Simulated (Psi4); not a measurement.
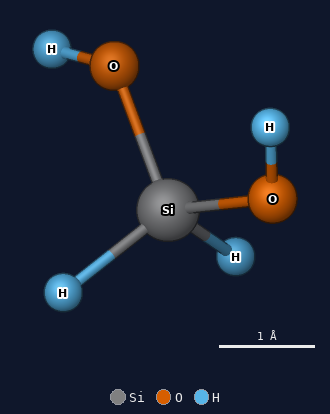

*The structure as given in the input (ball-and-stick view, seen at a tilt).*

# Single-point calculation of SiH$_{4}$O$_{2}$

SiH$_{4}$O$_{2}$ (Si(OH)2H2), computed with HF/def2-SVP, RHF (Psi4 1.11).

The geometry comes from this level: GFN2-xTB.

### Input file (calc.py)
```python
import psi4

psi4.set_memory('1600 MB')
psi4.set_num_threads(1)
psi4.set_output_file('h4o2si.out', False)

m = psi4.geometry("""
0 1
Si    -0.47668341     0.12033776    -0.65492238
O     -0.37361775     0.08407392     2.43067913
H     -1.88165699     0.24008970     3.39502526
O      2.42674849    -0.13768545    -1.57193088
H      3.65408782    -0.81995217    -0.44261165
H     -1.37339626     2.53727858    -1.61577253
H     -1.97548190    -2.02414234    -1.54046694
units au
symmetry c1
no_reorient
no_com
""")

psi4.set_options({
    'basis': 'def2-SVP',
    'puream': True,
    'e_convergence': 1e-09,
    'd_convergence': 1e-08,
    'scf_type': 'pk',
})

e, wfn = psi4.energy("hf", return_wfn=True)
psi4.oeprop(wfn, "MAYER_INDICES", "MULLIKEN_CHARGES", "WIBERG_LOWDIN_INDICES", title="HF")
print(f'total energy {e:.8f} hartree = {e * 27.211386:.5f} eV')
```

Hardware: 1 thread of Intel Xeon @ 2.50GHz (Skylake/Cascade Lake), 16 GiB of memory available, shared host.

Launch command:
```bash
python calc.py
```

### What the program printed
```
Psi4 1.11 release

   => Loading Basis Set <=

    Name: DEF2-SVP
    Role: ORBITAL
    Keyword: BASIS

         ---------------------------------------------------------
                                   SCF
                              RHF Reference
                        1 Threads,   1525 MiB Core
         ---------------------------------------------------------

  ==> Geometry <==

    Molecular point group: c1
    Full point group: C1

    Geometry (in Bohr), charge = 0, multiplicity = 1:

       Center              X                  Y                   Z               Mass
    ------------   -----------------  -----------------  -----------------  -----------------
         SI          -0.476683410000     0.120337760000    -0.654922380000    27.976926534650
         O           -0.373617750000     0.084073920000     2.430679130000    15.994914619570
         H           -1.881656990000     0.240089700000     3.395025260000     1.007825032230
         O            2.426748490000    -0.137685450000    -1.571930880000    15.994914619570
         H            3.654087820000    -0.819952170000    -0.442611650000     1.007825032230
         H           -1.373396260000     2.537278580000    -1.615772530000     1.007825032230
         H           -1.975481900000    -2.024142340000    -1.540466940000     1.007825032230

  Running in c1 symmetry.

  Rotational constants: A =      0.71741  B =      0.26407  C =      0.20796 [cm^-1]
  Rotational constants: A =  21507.48641  B =   7916.50503  C =   6234.51777 [MHz]
  Nuclear repulsion =  122.218765949476975

  Charge       = 0
  Multiplicity = 1
  Electrons    = 34
  Nalpha       = 17
  Nbeta        = 17

  ==> Algorithm <==

  SCF Algorithm Type is PK.
  DIIS enabled.
  MOM disabled.
  Fractional occupation disabled.
  Guess Type is SAD.
  Energy threshold   = 1.00e-09
  Density threshold  = 1.00e-08
  Integral threshold = 1.00e-12

  ==> Primary Basis <==

  Basis Set: DEF2-SVP
    Blend: DEF2-SVP
    Number of shells: 32
    Number of basis functions: 66
    Number of Cartesian functions: 69
    Spherical Harmonics?: true
    Max angular momentum: 2

  ==> Integral Setup <==

  Using in-core PK algorithm.
   Calculation information:
      Number of atoms:                   7
      Number of AO shells:              32
      Number of primitives:             62
      Number of atomic orbitals:        69
      Number of basis functions:        66

      Integral cutoff                 1.00e-12
      Number of threads:                 1

  Performing in-core PK
  Using 4890732 doubles for integral storage.
  We computed 136637 shell quartets total.
  Whereas there are 139656 unique shell quartets.

  ==> DiskJK: Disk-Based J/K Matrices <==

    J tasked:                  Yes
    K tasked:                  Yes
    wK tasked:                  No
    Memory [MiB]:             1144
    Schwarz Cutoff:          1E-12

  Minimum eigenvalue in the overlap matrix is 1.7290385586E-02.
  Reciprocal condition number of the overlap matrix is 3.9458166321E-03.
    Using symmetric orthogonalization.

  ==> Pre-Iterations <==

  SCF Guess: Superposition of Atomic Densities via on-the-fly atomic UHF (no occupation information).

   -------------------------
    Irrep   Nso     Nmo
   -------------------------
     A         66      66
   -------------------------
    Total      66      66
   -------------------------

  ==> Iterations <==

                        Total Energy        Delta E     RMS |[F,P]|

   @RHF iter SAD:  -440.05514081185891   -4.40055e+02   0.00000e+00
   @RHF iter   1:  -440.72804704845589   -6.72906e-01   8.40335e-03 ADIIS/DIIS
   @RHF iter   2:  -440.81847403052450   -9.04270e-02   5.03539e-03 ADIIS/DIIS
   @RHF iter   3:  -440.85772829372661   -3.92543e-02   5.14718e-04 ADIIS/DIIS
   @RHF iter   4:  -440.85855485967136   -8.26566e-04   7.85827e-05 DIIS
   @RHF iter   5:  -440.85857829703770   -2.34374e-05   1.83592e-05 DIIS
   @RHF iter   6:  -440.85857985305904   -1.55602e-06   5.56077e-06 DIIS
   @RHF iter   7:  -440.85857995262245   -9.95634e-08   2.05658e-06 DIIS
   @RHF iter   8:  -440.85857996707489   -1.44524e-08   4.75684e-07 DIIS
   @RHF iter   9:  -440.85857996820067   -1.12578e-09   1.02005e-07 DIIS
   @RHF iter  10:  -440.85857996826633   -6.56541e-11   1.98267e-08 DIIS
   @RHF iter  11:  -440.85857996826849   -2.16005e-12   3.75958e-09 DIIS
  Energy and wave function converged.

  ==> Post-Iterations <==

    Orbital Energies [Eh]
    ---------------------

    Doubly Occupied:

       1A    -68.791156     2A    -20.551374     3A    -20.541974
       4A     -6.156083     5A     -4.268414     6A     -4.267314
       7A     -4.265918     8A     -1.340186     9A     -1.310882
      10A     -0.776583    11A     -0.712038    12A     -0.618194
      13A     -0.580521    14A     -0.546124    15A     -0.522511
      16A     -0.513702    17A     -0.443585

    Virtual:

      18A      0.167125    19A      0.185263    20A      0.214450
      21A      0.246710    22A      0.294821    23A      0.310312
      24A      0.355062    25A      0.472936    26A      0.603382
      27A      0.650970    28A      0.686577    29A      0.694100
      30A      0.696266    31A      0.737225    32A      0.892417
      33A      0.953192    34A      1.067659    35A      1.134814
      36A      1.151800    37A      1.256296    38A      1.296854
      39A      1.336162    40A      1.374210    41A      1.409326
      42A      1.481297    43A      1.511624    44A      1.548043
      45A      1.676843    46A      1.710152    47A      1.825068
      48A      1.875301    49A      1.897680    50A      1.935572
      51A      1.989918    52A      2.061878    53A      2.374039
      54A      2.511177    55A      2.583837    56A      2.600799
      57A      3.075257    58A      3.108661    59A      3.195784
      60A      3.287549    61A      3.347582    62A      3.360287
      63A      3.533539    64A      3.619953    65A      4.091411
      66A      4.113049

    Final Occupation by Irrep:
              A
    DOCC [    17 ]
    NA   [    17 ]
    NB   [    17 ]

  @RHF Final Energy:  -440.85857996826849

   => Energetics <=

    Nuclear Repulsion Energy =            122.2187659494769747
    One-Electron Energy =                -853.7415814003145442
    Two-Electron Energy =                 290.6642354825690973
    Total Energy =                       -440.8585799682684865

Computation Completed

Properties will be evaluated at   0.000000,   0.000000,   0.000000 [a0]

Properties computed using the SCF density matrix

 Multipole Moments:

 ------------------------------------------------------------------------------------
     Multipole            Electronic (a.u.)      Nuclear  (a.u.)        Total (a.u.)
 ------------------------------------------------------------------------------------

 L = 1.  Multiply by 2.5417464519 to convert [e a0] to [Debye]
 Dipole X            :         -8.6535902            8.1750309           -0.4785594
 Dipole Y            :         -1.3500301            1.1891102           -0.1609199
 Dipole Z            :          3.0572783           -2.5027532            0.5545251
 Magnitude           :                                                    0.7499416

 ------------------------------------------------------------------------------------

	total time  =          1 seconds =       0.02 minutes

Properties will be evaluated at   0.000000,   0.000000,   0.000000 [a0]

Properties computed using the HF density matrix

  Mulliken Charges: (a.u.)
   Center  Symbol    Alpha    Beta     Spin     Total
       1    SI     6.45073  6.45073  0.00000  1.09855
       2     O     4.28110  4.28110  0.00000 -0.56219
       3     H     0.39343  0.39343  0.00000  0.21313
       4     O     4.27203  4.27203  0.00000 -0.54405
       5     H     0.39098  0.39098  0.00000  0.21804
       6     H     0.60337  0.60337  0.00000 -0.20674
       7     H     0.60837  0.60837  0.00000 -0.21674

   Total alpha = 17.00000, Total beta = 17.00000, Total charge = -0.00000

  Mayer Bond Indices:

  Irrep: 1 Size: 7 x 7

                 1                   2                   3                   4                   5

    1     0.00000000000000     0.99117854359995     0.02718925531492     1.03985371538462     0.02876248300846
    2     0.99117854359995     0.00000000000000     0.95845558861572    -0.00179670452758     0.00356889739414
    3     0.02718925531492     0.95845558861572     0.00000000000000     0.00367709894179     0.00031620583765
    4     1.03985371538462    -0.00179670452758     0.00367709894179     0.00000000000000     0.95212466693669
    5     0.02876248300846     0.00356889739414     0.00031620583765     0.95212466693669     0.00000000000000
    6     0.91409449183258     0.00143341754954     0.00026195666712    -0.00554574580445     0.00603639798030
    7     0.90701607058132     0.00041721255244     0.00016441514615    -0.00092805437535     0.00227827560439

                 6                   7

    1     0.91409449183258     0.90701607058132
    2     0.00143341754954     0.00041721255244
    3     0.00026195666712     0.00016441514615
    4    -0.00554574580445    -0.00092805437535
    5     0.00603639798030     0.00227827560439
    6     0.00000000000000     0.00057694860445
    7     0.00057694860445     0.00000000000000

  Atomic Valences:

 #  #
 Irrep: 1
      1:    3.908094559721842
      2:    1.953256955184222
      3:    0.990064520523352
      4:    1.987384976555719
      5:    0.993086926761626
      6:    0.916857466829539
      7:    0.909524868113396

  Wiberg Bond Indices using Orthogonal Lowdin Orbitals:

  Irrep: 1 Size: 7 x 7

                 1                   2                   3                   4                   5

    1     0.00000000000000     1.23257768448492     0.06297669482070     1.26635523250062     0.06483535241079
    2     1.23257768448492     0.00000000000000     1.14417737071010     0.02450475775400     0.00631252327225
    3     0.06297669482070     1.14417737071010     0.00000000000000     0.00494638396348     0.00054079281625
    4     1.26635523250062     0.02450475775400     0.00494638396348     0.00000000000000     1.13533776037083
    5     0.06483535241079     0.00631252327225     0.00054079281625     1.13533776037083     0.00000000000000
    6     0.95391218591788     0.01824407016675     0.00260138423945     0.01603044947999     0.00533298374812
    7     0.95121043083690     0.01916272267286     0.00299521305916     0.01818843200541     0.00302550318704

                 6                   7

    1     0.95391218591788     0.95121043083690
    2     0.01824407016675     0.01916272267286
    3     0.00260138423945     0.00299521305916
    4     0.01603044947999     0.01818843200541
    5     0.00533298374812     0.00302550318704
    6     0.00000000000000     0.01456921411943
    7     0.01456921411943     0.00000000000000

  Atomic Valences:

 #  #
 Irrep: 1
      1:    4.531867580971801
      2:    2.444979129060880
      3:    1.218237839609141
      4:    2.465363016074332
      5:    1.215384915805274
      6:    1.010690287671620
      7:    1.009151515880791
```

### Standard output
```
total energy -440.85857997 hartree = -11996.37299 eV
```

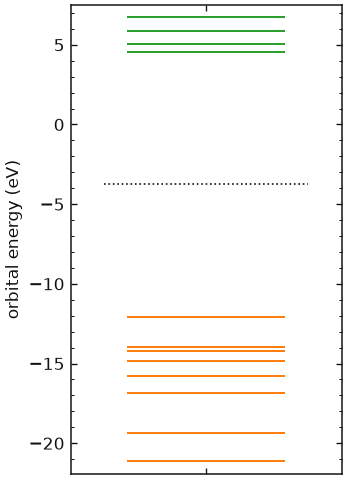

*Orbital energies near the frontier; the dotted line parts filled from empty levels, and levels within 0.02 eV of each other stand side by side.*

Highest filled −12.07 eV, lowest empty 4.55 eV, 16.62 eV apart.

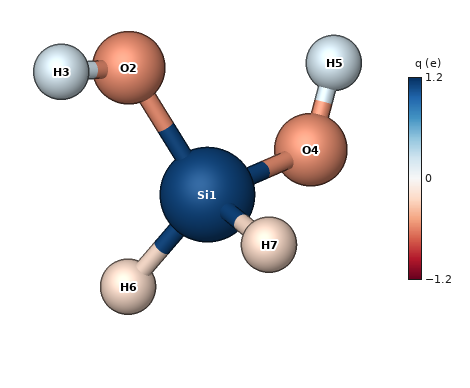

*Mulliken charges, as the colour of each atom (ball-and-stick view, seen at a tilt; atoms are numbered from 1 in the order of the input).*

By element: Si +1.10, O −0.56 to −0.54 and H −0.22 to +0.22 e.

### Key numbers

- outcome: converged
- total energy: −440.858580 hartree
- basis functions: 66
- HOMO: −12.07 eV
- LUMO: 4.55 eV
- dipole moment: 1.91 D
- wall time: 2.5 s
- peak memory: 0.22 GiB
